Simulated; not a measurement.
Consider CuTe2 (1T sheet).

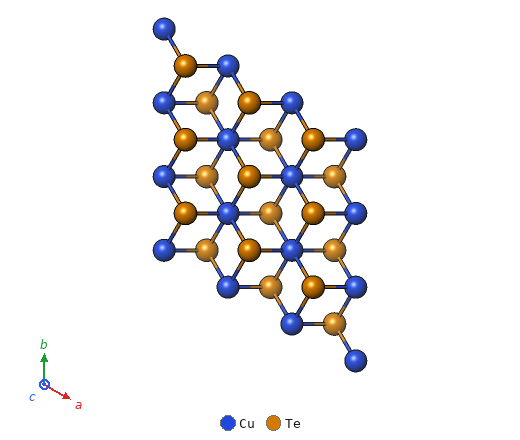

The structure (copper blue, tellurium orange). 3×3×1 cells are drawn. Some periodic images of atoms are drawn too.

The cell holds 3 atoms: 1 Cu and 2 Te. Its edges and angles: a = 3.614 Å, b = 3.614 Å, c = 30.324 Å, α = 90.0°, β = 90.0°, γ = 120.0°. Vacuum lies along c.

```xyz
3
Lattice="0.0000 2.5554 2.5554 2.5554 -2.5554 0.0000 17.5074 17.5074 -17.5074" Properties=species:S:1:pos:R:3
Cu    5.5604    5.5604   -5.5604
Te    8.2228    5.6675   -5.6675
Te    5.4534    5.4534   -2.8980
```

The structure was relaxed with PBE. The structure was generated from a model, not taken from a measurement. The runs that relaxed it are not among those shown. The program's search for lower electronic states was switched off, so nothing shows that the state found is the lowest. Spin-orbit coupling is left out unless a run names it. PAW set soft_2, made with PBE.

A constrained-RPA run (non-magnetic PBE; Cu d + anion p, bands v10 to c1, 6×6×1 mesh, medium accuracy) builds 11 functions on bands 7.7 eV wide, with 19.0 electrons in the window. The bare on-site interaction is 27.0 eV and the bare J 0.93 eV.

Question: What U and J survive the screening?

On the Cu d shell, U = 8.56 eV (32 % of the bare value), U′ = 7.02 eV, J = 0.77 eV.

The parent state is non-magnetic and the interaction static (zero frequency); U depends on the window and the orbitals, so it belongs to this model alone. A window that holds the anion p bands defines a model with explicit ligands; its U belongs to that model and is not the U of DFT+U.

The run (SCF and constrained RPA, PBE, CuTe2, 3 atoms, k-mesh 6×6×1, cutoff 420 eV, screening k-mesh 6×6×1) took 18 min on 4 threads of Arm Neoverse V1, shared host.

[Paths, hosts, dates, memory and timing lines, banners, echoed tables and standing remarks are left out of the program output.]

[Logs are printed without paths, hosts, clocks, repeated set-up lines and the standing remarks that a program may print on its own settings, such as how far it seeks lower states.]

[Runs of the session that timed out or met a known fault of the program may be left out.]

[Hosts, paths, dates, database ids (printed as entryN), source tags and the programs' standing remarks are cut or masked in the printed files.]
